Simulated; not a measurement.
# Si3Se2: one candidate structure, part 3 of 3

Where does Si3Se2 go from the start given, anti-tetradymite type (R-3m, No. 166)?

DFT PBE, scalar-relativistic, plane waves, PAW. The steps go on from the part before.

## (4) Relaxing cell and atoms

The input, input.yaml:

```yaml
crystal:
  lattice:
    - [1.8625878544, 1.0753655991, 8.390637584]
    - [-1.8625878544, 1.0753655991, 8.390637584]
    - [0.0, -2.1507311982, 8.390637584]
  atoms:
    - { symbol: Si, position: [0.0, 0.0, 0.0] }
    - { symbol: Si, position: [0.182246398, 0.182246398, 0.182246398] }
    - { symbol: Si, position: [0.817753602, 0.817753602, 0.817753602] }
    - { symbol: Se, position: [0.3893410607, 0.3893410607, 0.3893410607] }
    - { symbol: Se, position: [0.6106589393, 0.6106589393, 0.6106589393] }
basis:
  ecutwfc: 420
kpoints:
  mp_grid: { grid: [12, 12, 12] }
hamiltonian:
  xc: pbe
scf:
  occupations: { method: gaussian, width: 0.1 }
output:
  forces: true
  stress: true
  eigenvalues: true
relax:
  adjacent_minimum: "off"
  f_tol: 0.01
  max_steps: 80
  cell: { stress_tol: 0.05 }
```

Command:

```sh
$ dft run input.yaml --threads 1 --pin off --max-ram 2560MiB --backend cpu --events-out ev --progress --plain --runs-dir out
```

The log of the run:

```text
Warning: RAYON_NUM_THREADS=1 ignored (pool sized by the plan → 1); use --threads N
basis.fft_grid_basis auto: the FFT boxes are laid along the combinations [[1, 0, -1], [0, 1, -1], [0, 0, 1]] of the cell's own vectors, 3.725, 3.725 and 8.662 Å long. The dense box has 25×25×60 points. Along the cell's own vectors, as sized, it would have 60×60×60, 5.76 times as many. Of the 12 symmetry operations that the crystal satisfies within crystal.symmetry.tolerance (time reversal apart; of a slab, those that keep its plane) the dense box along the cell's own vectors carries 12, and the one as laid loses 8 of those. basis.fft_grid_basis: typed keeps the cell's own vectors: state it where this run's energies or levels are differenced outside the engine with another run's, or held beside a run that keeps those vectors.
Engine: dft, x86_64-unknown-linux-gnu
Pseudopotentials: kind: paw
Pseudopotential: Si, paw, valence charge 4, recommended cutoff 420 eV (normal), Si.paw
Pseudopotential: Se, paw, valence charge 16, recommended cutoff 420 eV (normal), Se.paw
Functional definition: PBE
  parameter kappa = 0.804
  parameter beta = 0.06672455060314922
  exchange = pbe_x(kappa = kappa, mu = beta*pi^2/3)
  correlation = pbe_c(beta = beta)
Crystal: 5 atoms, lattice volume = 100.837 Å³
Basis set: ecut = 420 eV, 1979 PW (Γ), FFT grids on a1−a3, a2−a3, a3, exchange–correlation on 50×50×120 points (8 copies of the dense FFT grid, shifted against one another)
Bands: 27, of which v1, the nominal top of the filled ones, is band 22 counted from 1 (21 counted from 0)
Symmetry: 12 space group operations
Space group: R-3m (ITA 166), of the structure as read, at distance tolerance 4.7e-5 Å
k-points: 189 of 1728
Non-local potential: Si, projectors of the file, l = 0: 2, l = 1: 2, l = 2: 2
Non-local potential: Se, projectors of the file, l = 0: 2, l = 1: 2, l = 2: 3, l = 3: 1
PAW form: soft (Blöchl's): semilocal exchange-correlation on the pseudo side does not see the compensation charge
PAW one-centre angular grid: Si, 110 points (default); XC on 64 Gauss nodes
PAW one-centre angular grid: Se, 590 points (default); XC on 64 Gauss nodes
Initial density: superposition of atomic densities (neutral atoms: chi_scale 0, normalization atom), corrected by the library's trained network
Initial wavefunctions: pseudopotential atomic-orbital guess
Functional: x = pbe(κ = 0.804, μ = 0.2195149727645171), c = pbe(β = 0.06672455060314922)
SCF iter   1: F=—  HF=-12845.087251 eV  |F-HF|=—  |Δ(HF+E_count)|=         —  Δρ=3.46e-3  dr2=8.94e-2  ethr=1.77e-3  ⟨swp⟩=6.4  Hψ=23248  notcnv=0
preconditioner: auto → Kerker (q_TF=auto, 2.376 Å⁻¹)  [metal: Δε(μ)=0.006 eV  Ē_g=8.504 eV  σ=0.100 eV  W_gap=0.04  n_scr=30 (ndim 8)  ℏωp=18.1 eV  f_vac=0.000  D(μ)=0.91/eV (n_scr^D=2)]
SCF iter   2: F=—  HF=-12845.079440 eV  |F-HF|=—  |Δ(HF+E_count)|=   7.81e-3  Δρ=2.12e-3  dr2=4.62e-2  ethr=2.03e-4  ⟨swp⟩=1.0  Hψ=6616  notcnv=0
SCF iter   3: F=—  HF=-12845.071715 eV  |F-HF|=—  |Δ(HF+E_count)|=   7.73e-3  Δρ=6.73e-4  dr2=2.66e-3  ethr=1.05e-4  ⟨swp⟩=1.9  Hψ=5414  notcnv=0  defer=2
SCF iter   4: F=—  HF=-12845.071248 eV  |F-HF|=—  |Δ(HF+E_count)|=   4.67e-4  Δρ=3.39e-4  dr2=3.03e-4  ethr=6.06e-6  ⟨swp⟩=2.6  Hψ=8331  notcnv=0  defer=2
SCF iter   5: F=—  HF=-12845.071185 eV  |F-HF|=—  |Δ(HF+E_count)|=   6.27e-5  Δρ=1.22e-4  dr2=2.90e-5  ethr=6.90e-7  ⟨swp⟩=2.0  Hψ=9154  notcnv=0  defer=2
SCF iter   6: F=—  HF=-12845.071170 eV  |F-HF|=—  |Δ(HF+E_count)|=   1.58e-5  Δρ=3.97e-5  dr2=2.17e-6  ethr=6.59e-8  ⟨swp⟩=2.0  Hψ=9263  notcnv=0  defer=33
SCF iter   7: F=—  HF=-12845.071170 eV  |F-HF|=—  |Δ(HF+E_count)|=   8.00e-7  Δρ=1.21e-5  dr2=1.92e-7  ethr=4.94e-9  ⟨swp⟩=2.0  Hψ=9153  notcnv=0  defer=33
SCF iter   8: F=-12845.071171 eV  HF=-12845.071171 eV  |F-HF|=2.72e-9  |Δ(HF+E_count)|=   1.44e-7  Δρ=2.36e-6  dr2=7.29e-9  ethr=2.27e-10  ⟨swp⟩=7.2  Hψ=21512  notcnv=0
SCF 1 converged in 8 iterations: F = -12845.071171 eV  dr2 = 7.29e-9
relax step   1: F+E_penalty+E_count = -12845.07117051 eV  Δ(F+E_penalty+E_count) = +0.000e0 eV  max|allowed force component| = 6.884e-2 eV/Å  Δτ_max = 0.0000 Å  P = -0.001 GPa  Ω = 100.837 Å³  (8 SCF iters, dr2 threshold 1.00e-7 eV, accepted)
Crystal: 5 atoms, lattice volume = 100.181 Å³
Basis set: ecut = 420 eV, 1965 PW (Γ), FFT grids on a1−a3, a2−a3, a3, exchange–correlation on 50×50×120 points (8 copies of the dense FFT grid, shifted against one another)
Initial density: handed on by an earlier stage of this run
Initial wavefunctions: those handed on with the density
iter 1 solved again at ethr=1.02e-6 eV; its pass at ethr=3.10e-3 eV (dr2=4.47e-4 eV) is discarded
SCF iter   1: F=—  HF=-12845.072557 eV  |F-HF|=—  |Δ(HF+E_count)|=         —  Δρ=6.25e-4  dr2=4.42e-4  ethr=1.02e-6  ⟨swp⟩=2.2  Hψ=26100  notcnv=0
preconditioner: auto → Kerker (q_TF=auto, 2.379 Å⁻¹)  [metal: Δε(μ)=0.062 eV  Ē_g=8.534 eV  σ=0.100 eV  W_gap=0.33  n_scr=30 (ndim 8)  ℏωp=18.2 eV  f_vac=0.000  D(μ)=0.82/eV (n_scr^D=2)]
SCF iter   2: F=—  HF=-12845.072485 eV  |F-HF|=—  |Δ(HF+E_count)|=   7.20e-5  Δρ=3.29e-4  dr2=1.54e-4  ethr=1.00e-6  ⟨swp⟩=1.1  Hψ=5132  notcnv=0
SCF iter   3: F=—  HF=-12845.072449 eV  |F-HF|=—  |Δ(HF+E_count)|=   3.56e-5  Δρ=7.08e-5  dr2=2.41e-5  ethr=3.50e-7  ⟨swp⟩=2.8  Hψ=8865  notcnv=0
SCF iter   4: F=—  HF=-12845.072445 eV  |F-HF|=—  |Δ(HF+E_count)|=   4.13e-6  Δρ=3.70e-5  dr2=6.00e-6  ethr=5.47e-8  ⟨swp⟩=2.1  Hψ=9144  notcnv=0
SCF iter   5: F=—  HF=-12845.072444 eV  |F-HF|=—  |Δ(HF+E_count)|=   1.14e-6  Δρ=1.44e-5  dr2=5.84e-7  ethr=1.36e-8  ⟨swp⟩=2.8  Hψ=8728  notcnv=0
SCF iter   6: F=-12845.072444 eV  HF=-12845.072444 eV  |F-HF|=7.52e-9  |Δ(HF+E_count)|=   2.50e-8  Δρ=5.01e-6  dr2=3.33e-8  ethr=6.73e-10  ⟨swp⟩=5.2  Hψ=20865  notcnv=0
SCF 2 converged in 6 iterations: F = -12845.072444 eV  dr2 = 3.33e-8
relax step   2: F+E_penalty+E_count = -12845.07244367 eV  Δ(F+E_penalty+E_count) = -1.273e-3 eV  max|allowed force component| = 6.282e-2 eV/Å  Δτ_max = 0.0094 Å  P = +0.161 GPa  Ω = 100.181 Å³  energy of the carried Pulay correction = +7.103e-5 eV  (6 SCF iters, dr2 threshold 2.96e-7 eV, accepted)
Crystal: 5 atoms, lattice volume = 96.112 Å³
Basis set: ecut = 420 eV, 1917 PW (Γ), FFT grids on a1−a3, a2−a3, a3, exchange–correlation on 50×50×120 points (8 copies of the dense FFT grid, shifted against one another)
iter 1 solved again at ethr=6.64e-5 eV; its pass at ethr=3.10e-3 eV (dr2=2.92e-2 eV) is discarded
SCF iter   1: F=—  HF=-12845.071862 eV  |F-HF|=—  |Δ(HF+E_count)|=         —  Δρ=6.31e-3  dr2=2.93e-2  ethr=6.64e-5  ⟨swp⟩=1.0  Hψ=31847  notcnv=0
preconditioner: auto → Kerker (q_TF=auto, 2.395 Å⁻¹)  [metal: Δε(μ)=0.018 eV  Ē_g=8.571 eV  σ=0.100 eV  W_gap=0.10  n_scr=30 (ndim 8)  ℏωp=18.6 eV  f_vac=0.000  D(μ)=0.98/eV (n_scr^D=2)]
SCF iter   2: F=—  HF=-12845.068087 eV  |F-HF|=—  |Δ(HF+E_count)|=   3.78e-3  Δρ=3.38e-3  dr2=7.92e-3  ethr=6.64e-5  ⟨swp⟩=2.0  Hψ=9063  notcnv=0
SCF iter   3: F=—  HF=-12845.067615 eV  |F-HF|=—  |Δ(HF+E_count)|=   4.72e-4  Δρ=6.09e-4  dr2=3.18e-4  ethr=1.80e-5  ⟨swp⟩=2.9  Hψ=9833  notcnv=0
SCF iter   4: F=—  HF=-12845.067523 eV  |F-HF|=—  |Δ(HF+E_count)|=   9.13e-5  Δρ=2.96e-4  dr2=9.47e-5  ethr=7.22e-7  ⟨swp⟩=2.0  Hψ=9208  notcnv=0
SCF iter   5: F=—  HF=-12845.067534 eV  |F-HF|=—  |Δ(HF+E_count)|=   1.11e-5  Δρ=6.93e-5  dr2=8.54e-6  ethr=2.15e-7  ⟨swp⟩=2.2  Hψ=6589  notcnv=0
SCF iter   6: F=—  HF=-12845.067538 eV  |F-HF|=—  |Δ(HF+E_count)|=   3.28e-6  Δρ=2.06e-5  dr2=9.76e-7  ethr=1.94e-8  ⟨swp⟩=2.7  Hψ=9375  notcnv=0
SCF iter   7: F=-12845.067538 eV  HF=-12845.067538 eV  |F-HF|=3.31e-8  |Δ(HF+E_count)|=   2.45e-7  Δρ=5.91e-6  dr2=7.62e-8  ethr=5.61e-10  ⟨swp⟩=6.9  Hψ=24745  notcnv=0
SCF 3 converged in 7 iterations: F = -12845.067538 eV  dr2 = 7.62e-8
relax step   3: F+E_penalty+E_count = -12845.06753796 eV  Δ(F+E_penalty+E_count) = +4.906e-3 eV  max|allowed force component| = 1.946e-1 eV/Å  Δτ_max = 0.1036 Å  P = +0.222 GPa  Ω = 96.112 Å³  energy of the carried Pulay correction = +5.224e-4 eV  (7 SCF iters, dr2 threshold 2.47e-7 eV, rejected (line search))
[... 15 lines left out ...]
relax step   4: F+E_penalty+E_count = -12845.07536249 eV  Δ(F+E_penalty+E_count) = -2.919e-3 eV  max|allowed force component| = 2.376e-2 eV/Å  Δτ_max = 0.0214 Å  P = -0.225 GPa  Ω = 99.607 Å³  energy of the carried Pulay correction = +1.336e-4 eV  (10 SCF iters, accepted)
[... 11 lines left out ...]
relax step   5: F+E_penalty+E_count = -12845.07720018 eV  Δ(F+E_penalty+E_count) = -1.838e-3 eV  max|allowed force component| = 9.361e-2 eV/Å  Δτ_max = 0.0508 Å  P = -0.029 GPa  Ω = 97.434 Å³  energy of the carried Pulay correction = +3.738e-4 eV  (6 SCF iters, dr2 threshold 4.32e-7 eV, accepted)
[... 10 lines left out ...]
relax step   6: F+E_penalty+E_count = -12845.07857553 eV  Δ(F+E_penalty+E_count) = -1.375e-3 eV  max|allowed force component| = 1.045e-2 eV/Å  Δτ_max = 0.0175 Å  P = -0.001 GPa  Ω = 97.988 Å³  energy of the carried Pulay correction = +3.120e-4 eV  (6 SCF iters, dr2 threshold 5.00e-7 eV, accepted)
[... 10 lines left out ...]
relax step   7: F+E_penalty+E_count = -12845.07860239 eV  Δ(F+E_penalty+E_count) = -2.686e-5 eV  max|allowed force component| = 7.625e-4 eV/Å  Δτ_max = 0.0010 Å  P = +0.001 GPa  Ω = 97.994 Å³  energy of the carried Pulay correction = +3.113e-4 eV  (6 SCF iters, dr2 threshold 6.83e-9 eV, accepted)
Initial wavefunctions: pseudopotential atomic-orbital guess (no wavefunctions were taken with the density)
iter 1 solved again at ethr=5.28e-8 eV; its pass at ethr=3.10e-3 eV (dr2=2.32e-5 eV) is discarded
SCF iter   1: F=—  HF=-12845.078169 eV  |F-HF|=—  |Δ(HF+E_count)|=         —  Δρ=1.47e-4  dr2=4.75e-7  ethr=5.28e-8  ⟨swp⟩=3.1  Hψ=37161  notcnv=0
SCF iter   2: F=—  HF=-12845.078326 eV  |F-HF|=—  |Δ(HF+E_count)|=   1.57e-4  Δρ=7.48e-5  dr2=1.29e-7  ethr=1.08e-9  ⟨swp⟩=2.6  Hψ=9333  notcnv=0
SCF iter   3: F=—  HF=-12845.078384 eV  |F-HF|=—  |Δ(HF+E_count)|=   5.80e-5  Δρ=9.13e-6  dr2=2.71e-9  ethr=2.93e-10  ⟨swp⟩=2.2  Hψ=7264  notcnv=0
SCF iter   4: F=—  HF=-12845.078385 eV  |F-HF|=—  |Δ(HF+E_count)|=   8.55e-7  Δρ=5.79e-7  dr2=2.28e-10  ethr=6.16e-12  ⟨swp⟩=2.0  Hψ=9228  notcnv=0
SCF iter   5: F=-12845.078385 eV  HF=-12845.078385 eV  |F-HF|=1.09e-11  |Δ(HF+E_count)|=  8.40e-10  Δρ=9.36e-8  dr2=2.51e-11  ethr=1.00e-12  ⟨swp⟩=4.7  Hψ=18910  notcnv=0
SCF 8 converged in 5 iterations: F = -12845.078385 eV  dr2 = 2.51e-11
relax step   8: F+E_penalty+E_count = -12845.07838487 eV  Δ(F+E_penalty+E_count) = +2.175e-4 eV  max|allowed force component| = 7.897e-4 eV/Å  Δτ_max = 0.0000 Å  P = -0.003 GPa  Ω = 97.994 Å³  stress off target by 3.61e-3 GPa  SCF on the basis re-selected at this cell (its energy is not comparable with the rows above)  (5 SCF iters)
basis re-selected at this cell: Δ(F+E_penalty+E_count) = +2.175e-4 eV, ΔP = -0.004 GPa vs the last step (what re-selecting the basis moved, of the pressure what is left beyond the Pulay correction that the steps carried, after the strain that the cell walked since its last selection, with what the two solves' SCF thresholds leave and, on support functions, any second-order correction that the steps lacked; it is no measure of the basis error at this ecutwfc). This SCF's stress stands 3.61e-3 GPa from its target on what of the cell is left free (relax.cell.stress_tol is 5.00e-2 GPa) and its largest allowed force component is 7.90e-4 eV/Å (relax.f_tol is 1.00e-2 eV/Å): within both
SCF converged after 5 iterations
Free energy (F): -12845.078385 eV
Harris-Foulkes:  -12845.078385 eV  (|F-HF|=1.09e-11)
Internal energy: -12845.073227 eV  (E = F + TS)
E sigma→0 (E₀):  -12845.075806 eV
Entropy (-TS):   -0.005158 eV (-1.032 meV/atom)
Fermi energy:    8.743181 eV
--- Per-component energies (eV) ---
  E_band       = -721.663233
  E_kinetic    = 355.297019
  E_local      = -5639.957539  (includes V_loc(G=0)·N_el)
  E_nonlocal   = -1112.844401
  E_hartree    = 2791.285376
  E_xc         = -373.570655
  E_vxc        = -336.118952  (∫ρ·V_xc dr)
  E_paw        = -5360.815396  (= ΣΔE_a)
  E_vpaw       = 429.390684  (= ΣTr[D̂ρ^β])
  E_aug_tail   = -0.001080  (compensation charges beyond the density's cutoff)
  E_ewald      = -3504.466550
  E_smearing   = -0.005158  (= −TS)
  E_closure    = 0.000000  (closes the sum)
  Σ components = -12845.078385   (vs F -12845.078385, Δ=0.00e0)
--- Forces (eV/Å), atoms counted from 1 ---
  atom   1  Si    -0.00000000     0.00000000     0.00000000
  atom   2  Si    -0.00000000     0.00000000     0.00008473
  atom   3  Si     0.00000000    -0.00000000    -0.00008473
  atom   4  Se     0.00000000    -0.00000000     0.00078971
  atom   5  Se     0.00000000     0.00000000    -0.00078971
  max |Σ_I F_I| component: 8.38e-18 eV/Å
--- Stress (GPa, compression-positive) ---
       -0.003607       0.000000      -0.000000
       -0.000000      -0.003607       0.000000
       -0.000000       0.000000      -0.002023
  P = ⅓ Tr σ = -0.0031 GPa (-0.031 kbar)
--- Band table (eV; the first three rows and the last of 189) ---
  k-point 0: bands = ["-39.4661", "-39.4661", "-39.4661", "-39.4661", "-39.4479", "-39.4479", "-39.4473", "-39.4473", "-39.4420", "-39.4419", "-6.5015", "-4.9705", "-2.4035", "2.4101", "3.9720", "6.7265", "6.7265", "6.8908", "6.8908", "8.4143", "8.4143", "8.8255", "9.1888", "10.8985", "10.8985", "10.9424", "11.8803"]
  k-point 1: bands = ["-39.4661", "-39.4661", "-39.4661", "-39.4660", "-39.4480", "-39.4480", "-39.4474", "-39.4473", "-39.4420", "-39.4419", "-6.4298", "-4.9277", "-2.3111", "2.3480", "4.0092", "5.9632", "6.3406", "6.6325", "7.0758", "7.6826", "8.2562", "9.2873", "9.4233", "10.5194", "11.2410", "11.2732", "12.2467"]
  k-point 2: bands = ["-39.4661", "-39.4660", "-39.4659", "-39.4659", "-39.4480", "-39.4480", "-39.4474", "-39.4473", "-39.4419", "-39.4418", "-6.2197", "-4.8085", "-2.0367", "2.0940", "4.0205", "5.0432", "5.8461", "5.9416", "6.3532", "6.9591", "8.0626", "9.2253", "9.4835", "10.6256", "11.8028", "11.9139", "12.0683"]
  k-point 188: bands = ["-39.4661", "-39.4661", "-39.4661", "-39.4661", "-39.4479", "-39.4479", "-39.4473", "-39.4473", "-39.4420", "-39.4419", "-6.4460", "-5.1551", "-1.9805", "1.2290", "6.1527", "6.7589", "6.7589", "6.8321", "6.8533", "6.8533", "8.3831", "8.3831", "10.0665", "10.2790", "11.4072", "11.4072", "11.9280"]
--- Relaxed structure (7 steps of the walk, 6 accepted, 1 SCFs on fresh bases) ---
  F+E_penalty+E_count = -12845.07838487 eV   max|allowed force component| = 7.897e-4 eV/Å   (the final SCF, on the basis selected at the relaxed cell)
  cell:  # Å, volume = 97.9943 Å³
    - [1.8678918159666487, 1.0784278427654437, 8.107872560576682]
    - [-1.8678918159666487, 1.0784278427654437, 8.107872560576682]
    - [3.0581001347787967e-34, -2.1568556855308874, 8.107872560576682]
  atoms:
    - { symbol: Si, position: [-4.13490264264239e-20, -4.1349026426423904e-20, -4.134902642642384e-20] }
    - { symbol: Si, position: [0.18393539418812532, 0.18393539418812532, 0.18393539418812532] }
    - { symbol: Si, position: [0.8160646058118748, 0.8160646058118748, 0.8160646058118748] }
    - { symbol: Se, position: [0.392077684168793, 0.392077684168793, 0.392077684168793] }
    - { symbol: Se, position: [0.607922315831207, 0.607922315831207, 0.607922315831207] }
```

Run time: 3.2 min. Hardware: 1 thread of Intel Xeon Platinum 8488C (Sapphire Rapids), shared host; peak memory 0.69 GiB.

The steps of the relaxation:

| step | E - E(step 1) (eV/cell) | largest force component (eV/Å) | pressure (GPa) | volume (Å³) |
| --- | --- | --- | --- | --- |
| 1 | 0.0000 | 0.0688 | 0.00 | 100.84 |
| 2 | -0.0013 | 0.0628 | 0.16 | 100.18 |
| 3 | 0.0036 | 0.1946 | 0.22 | 96.11 |
| 4 | -0.0042 | 0.0238 | -0.23 | 99.61 |
| 5 | -0.0060 | 0.0936 | -0.03 | 97.43 |
| 6 | -0.0074 | 0.0104 | 0.00 | 97.99 |
| 7 | -0.0074 | 0.0008 | 0.00 | 97.99 |
| 8 | -0.0072 | 0.0008 | 0.00 | 97.99 |

Step 1 is the start. Step 8 repeats the geometry before it on a plane-wave basis chosen anew for that cell, so its energy need not be comparable with the rows above. Step 3 was tried and not accepted.

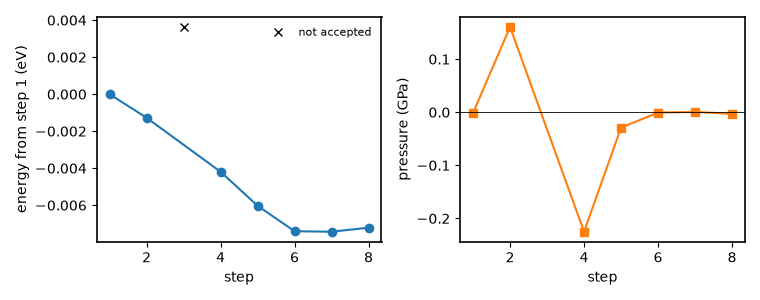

Energy and pressure along the relaxation.

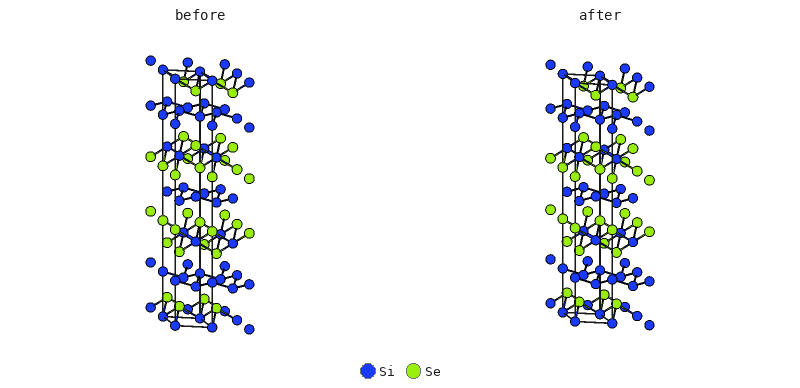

Before and after, at one scale.

Lengths and angles in the start's conventional setting:

|  | before | after | change |
| --- | --- | --- | --- |
| a (Å) | 3.725 | 3.736 | +0.3 % |
| b (Å) | 3.725 | 3.736 | +0.3 % |
| c (Å) | 25.172 | 24.324 | -3.4 % |
| volume (Å³/atom) | 20.17 | 19.60 | -2.8 % |
| shortest distance (Å) | 2.289 | 2.315 | +1.1 % |
| space group (0.01 Å) | R-3m | R-3m | same |

Forces and stress were held to the start's 12 operations: a distortion of lower symmetry was not tested.

## (5) Results

This closing draws on all 3 parts. Changes of volume or cell count from the first structure of part 1.

Formation energies count from the elements, computed with the same settings in runs not shown here.

```
                          quantity                                                                        value
               cell (conventional)  a = 3.736 Å, b = 3.736 Å, c = 24.324 Å, α = 90.00°, β = 90.00°, γ = 120.00°
                       space group                                                               R-3m (No. 166)
                            volume                                                                19.60 Å³/atom
                   gap on the mesh                                                                 none (metal)
formation energy from the elements                                                               +0.102 eV/atom
```

**Reading.** The space group stayed R-3m, and from the first guess the volume went from 19.66 to 19.60 Å³/atom. The formation energy of +0.10 eV/atom is positive, so the elements lie lower than this structure; another structure of the compound can lie lower. Spin polarisation is off in the runs that give these values; a magnetic solution could lie lower.
